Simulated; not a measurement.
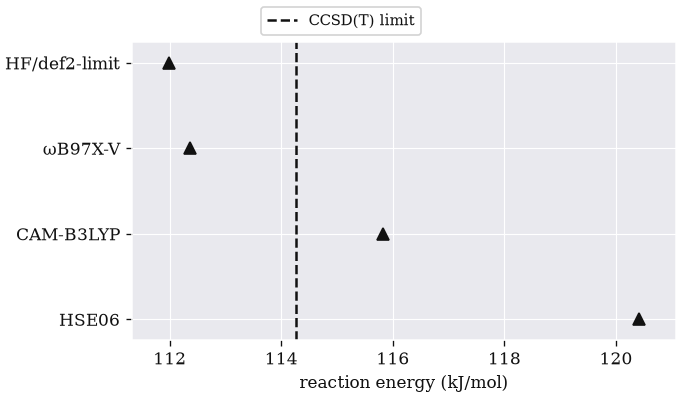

Electronic reaction energy of C₂H₁₀BNSi (CB(C)N[SiH3]) → C₂H₁₀BNSi (BN([SiH3])CC) (SMILES in brackets) at several levels (functionals in def2-TZVPP unless a basis is named), isolated molecules at PBE0-D4 triple-zeta geometries, minima by their frequencies, no zero-point or thermal terms. The line is frozen-core CCSD(T) at the basis limit (MP2 extrapolated from triple and quadruple zeta, plus CCSD(T) less MP2 in a smaller set). No dispersion term is added to CAM-B3LYP and HSE06.

### What do zero-point energy and temperature add?

Zero-point change 0.7 kJ/mol; at 298.15 K and 1 bar the CCSD(T) limit plus thermal terms gives an enthalpy of reaction of 112.6 and a free energy of 118.6 kJ/mol (harmonic PBE0-D4 modes, ideal gas).

### Give the values.

```
        level  kJ/mol  less CCSD(T) limit
HF/def2-limit   112.0                −2.3
      ωB97X-V   112.4                −1.9
    CAM-B3LYP   115.8                 1.6
        HSE06   120.4                 6.1
CCSD(T) limit   114.3                 0.0
```

Caveats: one conformer of each flexible molecule.
